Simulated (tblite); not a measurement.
# C₆H₉OSi: geometry relaxation (part 4 of 4)

C₆H₉OSi, multiplicity 2; GFN2-xTB geometry optimisation, gas phase (tblite 0.8.0). It belongs to a series of runs on one base structure; here: H removed from Si.

Geometry of the input (Å):
```
C  -2.4852  0.5409  -0.0008
C  -1.7393  -0.6198  0.6297
C  -0.2741  -0.5311  0.3015
C  0.3866  -1.0562  -0.7901
O  1.6694  -0.7433  -0.7006
C  1.8824  -0.0150  0.3694
Si 3.4654  0.7095  0.9739
C  0.6818  0.1496  1.0423
H  -2.1088  1.5087  0.3817
H  -3.5643  0.3693  0.2825
H  -2.3516  0.5017  -1.1032
H  -1.9250  -0.5390  1.7183
H  -2.1612  -1.5611  0.2412
H  -0.0131  -1.6614  -1.5935
H  3.4223  2.1587  0.6404
H  4.5876  0.0957  0.2682
H  0.5201  0.7051  1.9785
```

Trajectory as extended XYZ, continued
```
17
Properties=species:S:1:pos:R:3:forces:R:3 step=89 energy=-630.38522
C    -2.5205    0.5492   -0.0141    0.0000  -0.0010   0.0000
C    -1.7728   -0.6301    0.6096    0.0010  -0.0010   0.0010
C    -0.3107   -0.5448    0.3246    0.0030   0.0040   0.0010
C     0.3932   -1.2145   -0.6350    0.0020  -0.0050   0.0060
O     1.6926   -0.8609   -0.6202    0.0010   0.0050  -0.0010
C     1.8489    0.0699    0.3626    0.0030  -0.0030   0.0050
Si    3.5495    0.6701    0.7032    0.0010  -0.0100  -0.0040
C     0.6322    0.2845    0.9735    0.0060  -0.0010   0.0050
H    -2.1453    1.4888    0.3850    0.0010  -0.0010   0.0000
H    -3.5849    0.4816    0.1995    0.0000  -0.0010  -0.0040
H    -2.3807    0.5556   -1.0928   -0.0080  -0.0010   0.0000
H    -1.9299   -0.6258    1.6907   -0.0060  -0.0010   0.0010
H    -2.1650   -1.5670    0.2093   -0.0080   0.0030  -0.0050
H     0.0927   -1.9480   -1.3572    0.0000   0.0010  -0.0030
H     3.6306    1.9016    1.4647    0.0000   0.0050  -0.0020
H     4.5206    0.4437   -0.3485   -0.0060   0.0050   0.0030
H     0.4426    0.9583    1.7847    0.0100   0.0030  -0.0020
17
Properties=species:S:1:pos:R:3:forces:R:3 step=91 energy=-630.38525
C    -2.5202    0.5491   -0.0144    0.0000   0.0000   0.0010
C    -1.7727   -0.6305    0.6093   -0.0040   0.0010   0.0000
C    -0.3106   -0.5450    0.3249    0.0010   0.0000   0.0040
C     0.3937   -1.2141   -0.6349   -0.0010   0.0010   0.0020
O     1.6927   -0.8594   -0.6205    0.0010  -0.0020   0.0060
C     1.8489    0.0700    0.3637    0.0010  -0.0020   0.0010
Si    3.5496    0.6693    0.7048    0.0050   0.0030   0.0010
C     0.6322    0.2838    0.9748    0.0040  -0.0020   0.0040
H    -2.1441    1.4886    0.3842    0.0010  -0.0020  -0.0010
H    -3.5845    0.4823    0.2002    0.0020  -0.0010  -0.0050
H    -2.3813    0.5551   -1.0933   -0.0080  -0.0010   0.0030
H    -1.9308   -0.6266    1.6903   -0.0040  -0.0010   0.0000
H    -2.1655   -1.5670    0.2084   -0.0040   0.0020  -0.0050
H     0.0926   -1.9469   -1.3574    0.0020   0.0000  -0.0050
H     3.6315    1.9047    1.4611   -0.0020  -0.0050  -0.0050
H     4.5188    0.4418   -0.3482   -0.0030   0.0040   0.0000
H     0.4427    0.9567    1.7867    0.0090   0.0030  -0.0010
```

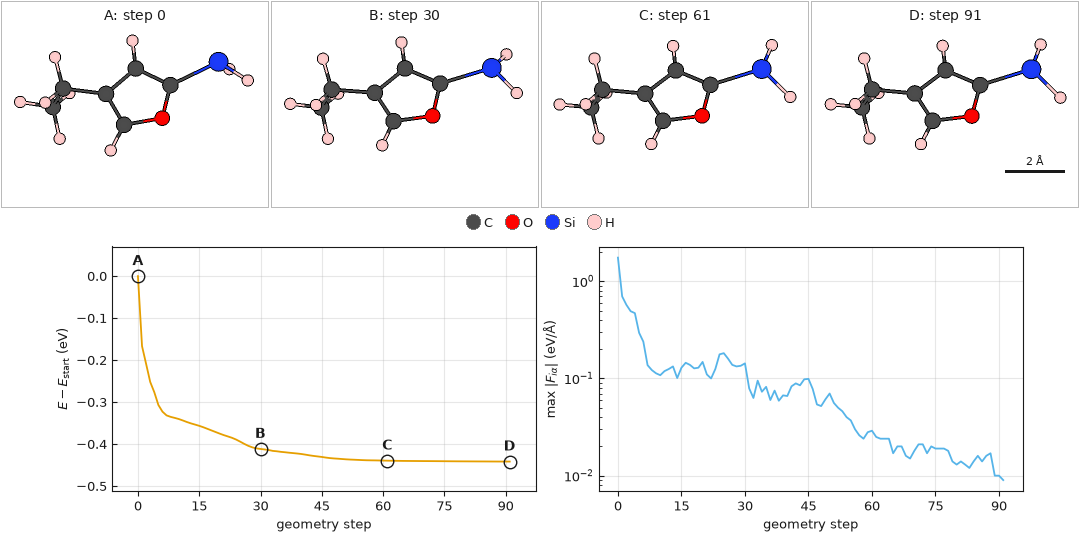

Fig. 1: Frames of the relaxation (ball-and-stick view, seen at a tilt) above the curves, on which the letters mark them (steps are counted from 0).

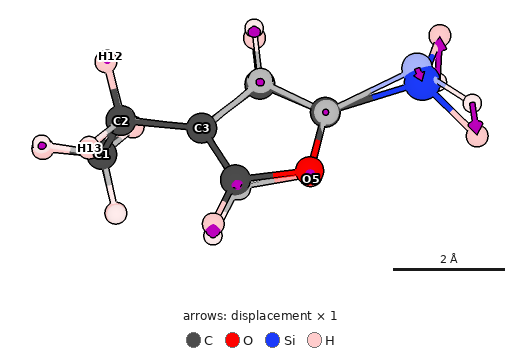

Fig. 2: Start (faint) and end (solid) with the displacements as pink arrows, at true length (ball-and-stick view, seen at a tilt). The two geometries are laid on each other by the best rigid fit. The energy falls by 0.441 eV in 91 geometry steps. The largest force component goes from 1.8 to 0.009 eV/Å. The atom that moves furthest after the best rigid fit is H15 (0.91 Å). Largest moves by element: H 0.91 Å, Si 0.28 Å, C 0.21 Å, O 0.14 Å. Among the contacts that change: O5–C6 1.312 → 1.363 Å, C1–H10 1.129 → 1.088 Å, Si7–H15 1.488 → 1.451 Å, C8–H17 1.101 → 1.071 Å. Among the angles that change: O5–C6–Si7 128.7° → 117.6°, Si7–C6–C8 122.6° → 133.2°, H15–Si7–H16 108.9° → 118.3°. (Atoms are counted from 1 in the order of the input.)

The GFN2-xTB geometry optimisation behind this (17 atoms in its input) took 1 s of wall time on one thread of Arm Neoverse N1, with a peak memory of 0.18 GiB. The host was shared, so the time is rough.
